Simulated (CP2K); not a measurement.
# C9H12 (SMILES CCc1cccc(C)c1) at DFTB3-DIAG-D3(0)

What is the energy change on altering one bond length of C9H12 at DFTB3-DIAG-D3(0)? 

Program for the calculation: CP2K 2026.2.

1 further run of the same task is left out (it didn't finish).

## (1) The structure to begin with

C9H12 has 21 atoms, charge 0, and is taken as a singlet. As SMILES, `CCc1cccc(C)c1`. The coordinates come from a GFN2-xTB relaxation. This is one conformer, not always the lowest.

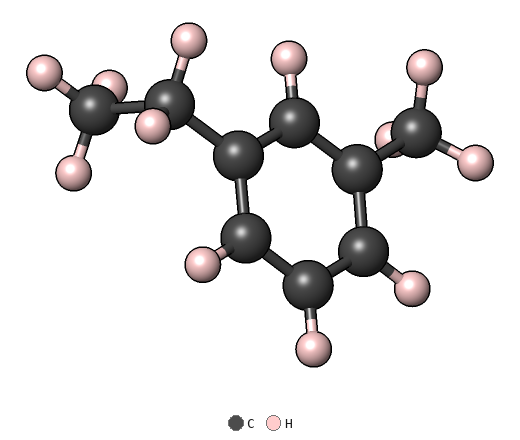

Viewed from a chosen angle; carbon dark grey, hydrogen pink.

## (2) Energy and forces at DFTB3-DIAG-D3(0)

The input, qs.inp:

```
&GLOBAL
   PROJECT qs
   RUN_TYPE ENERGY_FORCE
   PRINT_LEVEL MEDIUM
&END GLOBAL

&FORCE_EVAL
   METHOD Quickstep
   &DFT
      CHARGE 0
      MULTIPLICITY 1
      # Quickstep
      &QS
         METHOD DFTB
         EPS_DEFAULT 1.0E-10
         &DFTB
            SELF_CONSISTENT T
            DIAGONAL_DFTB3 T
            HB_SR_GAMMA T
            DISPERSION T
            &PARAMETER
               PARAM_FILE_PATH DFTB/scc
               PARAM_FILE_NAME scc_parameter
               UFF_FORCE_FIELD uff_table
               DISPERSION_TYPE D3
               DISPERSION_PARAMETER_FILE dftd3.dat
               D3_SCALING 1.0 1.235 0.673
            &END PARAMETER
         &END DFTB
      &END QS
      &POISSON
         PERIODIC NONE
         POISSON_SOLVER ANALYTIC
      &END POISSON
      &SCF
         SCF_GUESS ATOMIC
         EPS_SCF 1.0E-06
         MAX_SCF 100
         ADDED_MOS 4
         &DIAGONALIZATION
            ALGORITHM STANDARD
         &END DIAGONALIZATION
         &MIXING
            METHOD DIRECT_P_MIXING
            ALPHA 0.4
         &END MIXING
      &END SCF
      &PRINT
         &MOMENTS
            PERIODIC F
            REFERENCE COM
            MAX_MOMENT 1
         &END MOMENTS
         &MO ON
            ENERGIES T
            OCCUPATION_NUMBERS T
            NDIGITS 6
            &EACH
               QS_SCF 0
            &END EACH
            ADD_LAST NUMERIC
         &END MO
         &HIRSHFELD OFF
         &END HIRSHFELD
      &END PRINT
   &END DFT
   &SUBSYS
      &CELL
         ABC [angstrom] 12.9 12.9 14.3
         PERIODIC NONE
      &END CELL
      &COORD
         C      1.236310    -1.422060    -2.241420
         C      1.748560    -0.334300    -1.294660
         C      0.615920     0.245560    -0.495730
         C     -0.107340     1.328870    -0.976590
         C     -1.172130     1.834560    -0.253150
         C     -1.526760     1.263330     0.955470
         C     -0.818740     0.177420     1.454500
         C     -1.210280    -0.460860     2.753520
         C      0.246930    -0.319290     0.717090
         H      0.499610    -1.009510    -2.927130
         H      2.056180    -1.839890    -2.821400
         H      0.765450    -2.223530    -1.676580
         H      2.229930     0.452590    -1.879140
         H      2.494250    -0.764960    -0.623010
         H      0.169380     1.780060    -1.918890
         H     -1.727660     2.680610    -0.631970
         H     -2.357960     1.663520     1.518590
         H     -1.935500    -1.255770     2.573980
         H     -0.345880    -0.899630     3.247060
         H     -1.667120     0.266160     3.421000
         H      0.806840    -1.162880     1.098450
      &END COORD
      &TOPOLOGY
         &CENTER_COORDINATES
         &END CENTER_COORDINATES
      &END TOPOLOGY
      &KIND C
         DFTB3_PARAM -0.1492
      &END KIND
      &KIND H
         DFTB3_PARAM -0.1857
      &END KIND
   &END SUBSYS
   # extra output
   &PRINT
      &FORCES ON
      &END FORCES
   &END PRINT
&END FORCE_EVAL
```

Started as:

```
$ OMP_NUM_THREADS=1 cp2k.psmp -i qs.inp > qs.out 2>&1
```

Output:

```text
CP2K| version string:                                       CP2K version 2026.2
[...]
 GLOBAL| Method name                                                        CP2K
[...]
 GLOBAL| Run type                                                   ENERGY_FORCE
[...]
 *** WARNING in qs_kind_types.F:2297 :: Information provided in the input ***
 *** file regarding BASIS for KIND <C> will be ignored!                   ***
 *** WARNING in qs_kind_types.F:2297 :: Information provided in the input ***
 *** file regarding BASIS for KIND <H> will be ignored!                   ***
[...]
                             - Atoms:                                         21
[...]
                             - Spherical basis functions:                     48
[...]
 Number of electrons:                                                         48
[...]
     1 P_Mix/Diag. 0.40E+00    0.0     1.17893213       -14.9352586242 -1.49E+01
[...]
    12 DIIS/Diag.  0.12E-06    0.0     0.00000011       -20.0199232587 -5.58E-12
  *** SCF run converged in    12 steps ***
[...]
 TB_DIPOLE| Moment [Debye]          0.12406835      -0.43633687       0.09056629
 TB_DIPOLE| Derivative [a.u.]       0.00000000       0.00000000       0.00000000
[...]
 ENERGY| Total FORCE_EVAL ( QS ) energy [hartree]            -20.019923258692391
 FORCES| Atomic forces [hartree/bohr]
 FORCES|   Atom     x               y               z               |f|
 FORCES|      1  4.43736471E-03  9.83566844E-03  8.56108117E-03   1.37739860E-02
 FORCES|      2 -1.28055486E-02 -8.14035195E-03 -5.16857090E-03   1.60300197E-02
 FORCES|      3  1.00566413E-02 -5.23876219E-03 -7.24536954E-03   1.34564499E-02
 FORCES|      4  1.81178454E-03  3.16747047E-03 -6.38247044E-03   7.35196309E-03
 FORCES|      5 -1.80000046E-03  2.95839487E-03 -1.12310485E-03   3.64053106E-03
 FORCES|      6 -5.96340337E-03  2.50618048E-03  4.06406595E-03   7.63935549E-03
 FORCES|      7 -3.88013927E-03 -5.75388492E-03  1.34619003E-02   1.51454756E-02
 FORCES|      8  2.43459490E-03  3.87981223E-03 -7.69009897E-03   8.95085568E-03
 FORCES|      9  5.37516384E-03 -7.98822434E-03  3.47582457E-03   1.02364775E-02
 FORCES|     10 -2.95659748E-03  1.33926564E-03 -3.08134496E-03   4.47546511E-03
 FORCES|     11  3.31211886E-03 -1.87480143E-03 -2.50630027E-03   4.55703333E-03
 FORCES|     12 -1.89187843E-03 -3.55083289E-03  1.99166820E-03   4.48936081E-03
 FORCES|     13  4.37435199E-03  4.93580434E-03 -3.75275361E-03   7.58816707E-03
[...]
```

It took 0.56 s on 1 thread of Arm Neoverse N1, shared host; peak memory 0.15 GiB.

## (3) The distorted shape

The input, job.inp:

```
&GLOBAL
  PROJECT_NAME job
  RUN_TYPE ENERGY_FORCE
  PRINT_LEVEL MEDIUM
&END GLOBAL
&FORCE_EVAL
  METHOD QUICKSTEP
  &DFT
    &QS
      METHOD DFTB
      EPS_DEFAULT 1.0E-10
      &DFTB
        SELF_CONSISTENT T
        DIAGONAL_DFTB3 T
        HB_SR_GAMMA T
        DISPERSION T
        &PARAMETER
          PARAM_FILE_PATH DFTB/scc
          PARAM_FILE_NAME scc_parameter
          UFF_FORCE_FIELD uff_table
          DISPERSION_TYPE D3
          DISPERSION_PARAMETER_FILE dftd3.dat
          D3_SCALING 1.0 1.235 0.673
        &END PARAMETER
      &END DFTB
    &END QS
    &POISSON
      PERIODIC NONE
      POISSON_SOLVER ANALYTIC
    &END POISSON
    &SCF
      SCF_GUESS ATOMIC
      EPS_SCF 1.0E-06
      MAX_SCF 100
      ADDED_MOS 4
      &DIAGONALIZATION
        ALGORITHM STANDARD
      &END DIAGONALIZATION
      &MIXING
        METHOD DIRECT_P_MIXING
        ALPHA 0.4
      &END MIXING
    &END SCF
    &PRINT
      &MOMENTS
        PERIODIC F
        REFERENCE COM
        MAX_MOMENT 1
      &END MOMENTS
      &MO ON
        ENERGIES T
        OCCUPATION_NUMBERS T
        NDIGITS 6
        &EACH
          QS_SCF 0
        &END EACH
        ADD_LAST NUMERIC
      &END MO
      &HIRSHFELD OFF
      &END HIRSHFELD
    &END PRINT
  &END DFT
  &SUBSYS
    &CELL
      ABC 12.9 13.6 14.9
      PERIODIC NONE
    &END CELL
    &COORD
      C      0.928948    -2.074742    -2.809499
      C      1.748560    -0.334300    -1.294660
      C      0.615920     0.245560    -0.495730
      C     -0.107340     1.328870    -0.976590
      C     -1.172130     1.834560    -0.253150
      C     -1.526760     1.263330     0.955470
      C     -0.818740     0.177420     1.454500
      C     -1.210280    -0.460860     2.753520
      C      0.246930    -0.319290     0.717090
      H      0.192248    -1.662192    -3.495209
      H      1.748818    -2.492572    -3.389479
      H      0.458088    -2.876212    -2.244659
      H      2.229930     0.452590    -1.879140
      H      2.494250    -0.764960    -0.623010
      H      0.169380     1.780060    -1.918890
      H     -1.727660     2.680610    -0.631970
      H     -2.357960     1.663520     1.518590
      H     -1.935500    -1.255770     2.573980
      H     -0.345880    -0.899630     3.247060
      H     -1.667120     0.266160     3.421000
      H      0.806840    -1.162880     1.098450
    &END COORD
    &TOPOLOGY
      &CENTER_COORDINATES
      &END CENTER_COORDINATES
    &END TOPOLOGY
    &KIND C
      DFTB3_PARAM -0.1492
    &END KIND
    &KIND H
      DFTB3_PARAM -0.1857
    &END KIND
  &END SUBSYS
  &PRINT
    &FORCES ON
    &END FORCES
  &END PRINT
&END FORCE_EVAL
```

Started as:

```
$ OMP_NUM_THREADS=1 cp2k.psmp -i job.inp -o job.out
```

Output:

```text
CP2K| version string:                                       CP2K version 2026.2
[...]
 GLOBAL| Method name                                                        CP2K
[...]
 GLOBAL| Run type                                                   ENERGY_FORCE
[...]
 *** WARNING in qs_kind_types.F:2297 :: Information provided in the input ***
 *** file regarding BASIS for KIND <C> will be ignored!                   ***
 *** WARNING in qs_kind_types.F:2297 :: Information provided in the input ***
 *** file regarding BASIS for KIND <H> will be ignored!                   ***
[...]
                             - Atoms:                                         21
[...]
                             - Spherical basis functions:                     48
[...]
 Number of electrons:                                                         48
[...]
     1 P_Mix/Diag. 0.40E+00    0.0     1.18057733       -14.9636805014 -1.50E+01
[...]
    15 DIIS/Diag.  0.53E-06    0.0     0.00000064       -19.8966043745 -7.07E-12
  *** SCF run converged in    15 steps ***
[...]
 TB_DIPOLE| Moment [Debye]         -0.32491839       0.29684383       0.94251680
 TB_DIPOLE| Derivative [a.u.]       0.00000000       0.00000000       0.00000000
[...]
 ENERGY| Total FORCE_EVAL ( QS ) energy [hartree]            -19.896604374492419
 FORCES| Atomic forces [hartree/bohr]
 FORCES|   Atom     x               y               z               |f|
 FORCES|      1  1.67170486E-02  3.66822032E-02  3.20272803E-02   5.14858274E-02
 FORCES|      2 -4.40646405E-02 -1.67094734E-02 -7.01341070E-03   4.76454297E-02
 FORCES|      3  3.36163582E-02 -2.79529675E-02 -3.42278195E-02   5.55245132E-02
 FORCES|      4 -4.50045638E-03  9.58724473E-03 -8.85843068E-03   1.38072866E-02
 FORCES|      5  1.23847093E-03  3.97754886E-03 -3.79527346E-03   5.63549517E-03
 FORCES|      6 -6.67594741E-03  2.73868409E-03  4.49300730E-03   8.50033993E-03
 FORCES|      7 -3.46148810E-04 -7.70901813E-03  1.38542703E-02   1.58584232E-02
 FORCES|      8  2.37738553E-03  3.85628989E-03 -7.46587536E-03   8.73282477E-03
 FORCES|      9  1.20097808E-03 -1.13490481E-02  1.11560605E-02   1.59593523E-02
 FORCES|     10  1.17554254E-04  1.00096224E-02  3.15442355E-03   1.04955585E-02
 FORCES|     11  7.83216276E-03  5.59813383E-03  3.77455274E-03   1.03406540E-02
 FORCES|     12  1.51216008E-03  3.61548902E-03  9.74660345E-03   1.05049830E-02
 FORCES|     13 -9.63891615E-04 -3.72955727E-03 -1.43834657E-02   1.48903583E-02
[...]
```

It took 0.56 s on 1 thread of Arm Neoverse N1, shared host; peak memory 0.15 GiB.

## (4) Summary of results

At DFTB3-DIAG-D3(0):

```
                                                         quantity          value
                                        first shape: total energy   -20.01992 Eh
           first shape: dipole moment (from atomic charges alone)         0.46 D
                                         first shape: HOMO energy       -6.18 eV
                                         first shape: LUMO energy       -1.03 eV
                                       first shape: HOMO–LUMO gap        5.15 eV
                                   first shape: dispersion energy  -20.31 kJ/mol
                            first shape: largest force on an atom     0.824 eV/Å
                                    distorted shape: total energy   -19.89660 Eh
       distorted shape: dipole moment (from atomic charges alone)         1.04 D
                                     distorted shape: HOMO energy       -5.94 eV
                                     distorted shape: LUMO energy       -3.70 eV
                                   distorted shape: HOMO–LUMO gap        2.24 eV
                               distorted shape: dispersion energy  -19.71 kJ/mol
                        distorted shape: largest force on an atom     2.855 eV/Å
energy change with the C1–C2 bond stretched from 1.530 to 2.449 Å       3.356 eV
```

What this shows: One bond (distorted shape) is far stretched, which a spin-restricted single reference describes badly. With the C1–C2 bond stretched from 1.530 to 2.449 Å the energy rises by 3.36 eV (77 kcal/mol). The first shape isn't relaxed at this level, so the change isn't measured from a minimum. A restricted reference can't describe the breaking bond well at this length. The largest force (first shape) is 0.82 eV/Å: the shape isn't a stationary point for this species at this level. The dipole (first shape) comes from point charges on the atoms alone, without atomic dipoles, so it is partial. The dipole (distorted shape) comes from point charges on the atoms alone, without atomic dipoles, so it is partial.
